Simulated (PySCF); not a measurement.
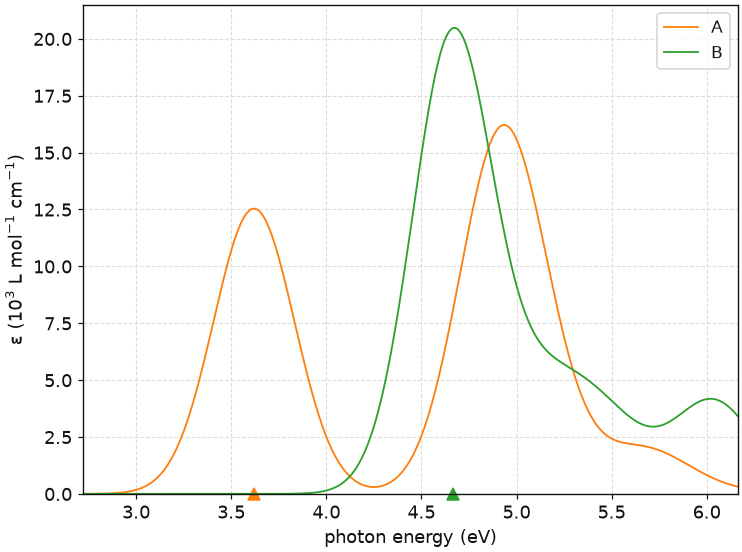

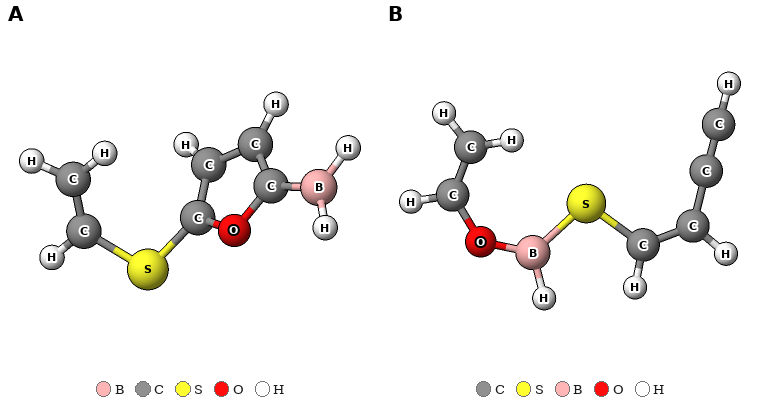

Related molecules: A is C₆H₇BOS, SMILES Bc1ccc(SC=C)o1; B is C₆H₇BOS, SMILES C#C/C=C\SBOC=C. Vertical TDDFT absorption, B3LYP/def2-SVPD in PySCF 2.14.0, at a GFN2-xTB geometry (no frequency check); Gaussians of 1/e half-width 0.30 eV, triangles mark S1, and the range ends where the computed states of one molecule run out.

How does the lowest singlet move?

A: 3.62 eV (f = 0.232, mainly HOMO → LUMO (94 %)); B: 4.67 eV (f = 0.374, mainly HOMO → LUMO (85 %)). From A to B it shifts 1.05 eV to the blue.

And the brightest state of each within the range drawn?

A: S1 at 3.62 eV, f = 0.23; B: S1 at 4.67 eV, f = 0.37.

Limits of at least one run: core orbitals are frozen in the response; one conformer of a flexible molecule; the tight-binding geometry is rougher than a DFT one and adds to the error.

Run times: of two timed runs behind this (TDDFT B3LYP/def2-SVPD; inputs of 16 atoms), the shorter took 71 s of wall time and the longer 80 s, on one thread of Arm Neoverse V1. The hosts were shared with other jobs.
